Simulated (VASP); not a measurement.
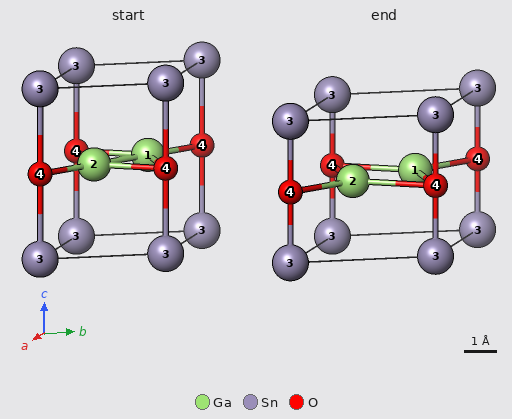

The structure of solid Ga2SnO (a generated structure, set up in P6/mmm) before (left) and after (right) a relaxation, at one scale.

Style: ball-and-stick. Shown: the cell of the calculation, slightly off an axis.

The run lets cell and atoms move.

These are results of Kohn-Sham DFT of a periodic cell, PBE, VASP PAW PBE potentials, recommended in VASP, not measurements.

The input:
```
PREC     = Normal         # precision mode
ENCUT    = 520            # plane-wave cutoff, eV
EDIFF    = 1E-4           # SCF threshold, eV
ISMEAR   = 0              # smearing method
SIGMA    = 0.15           # smearing width, eV
LREAL    = F              # projectors in reciprocal space
LASPH    = T              # aspherical terms in the spheres
NELM     = 60             # most SCF steps
ALGO     = Fast           # electronic algorithm
ISIF     = 3              # what is computed and relaxed
LWAVE    = F              # write WAVECAR
LCHARG   = F              # write CHGCAR
GGA      = PE             # functional
IBRION   = 2              # ionic algorithm
NSW      = 24             # ionic steps
EDIFFG   = -0.08          # ionic threshold
```

Command:
```bash
cat potpaw_PBE.64/Ga_d/POTCAR potpaw_PBE.64/Sn_d/POTCAR potpaw_PBE.64/O/POTCAR > POTCAR
mpirun -np 1 vasp_std > vasp.out
```

Q: Summarise the run.

A: After 15 geometry steps the energy has fallen by 286 meV per atom. All forces vanish by symmetry, so only the cell relaxes. Pressure: 9.64 GPa at the start and 0.12 GPa at the end. The atoms keep their places relative to the cell (all moves are under 0.005 Å). The drawn cell changes as follows: a = b 4.061 → 4.692 Å (+15.5 %), c 5.450 → 4.525 Å (−17.0 %); the volume changes by +10.8 %. Among the contacts that change: Sn3–O4 2.725 → 2.263 Å, Ga1–O4 2.345 → 2.709 Å, Ga1–Ga2 2.345 → 2.709 Å. The space group stays P6/mmm (No. 191). The volume changes by over a tenth within one run on a fixed set of plane waves, so the end point should be relaxed again from the new cell. It ran on 1 thread of Intel(R) Xeon(R) Platinum 8488C (Sapphire Rapids), with other jobs on the host.

Limits of the set-up: without a dispersion correction the spacing of layers or molecules that only dispersion holds together is unreliable.

Run time: the PBE cell relaxation behind this (4 atoms in its input) took 86 s of wall time on one MPI rank of Intel Xeon Platinum 8488C (Sapphire Rapids). The machine was shared with other jobs, which can slow a run.
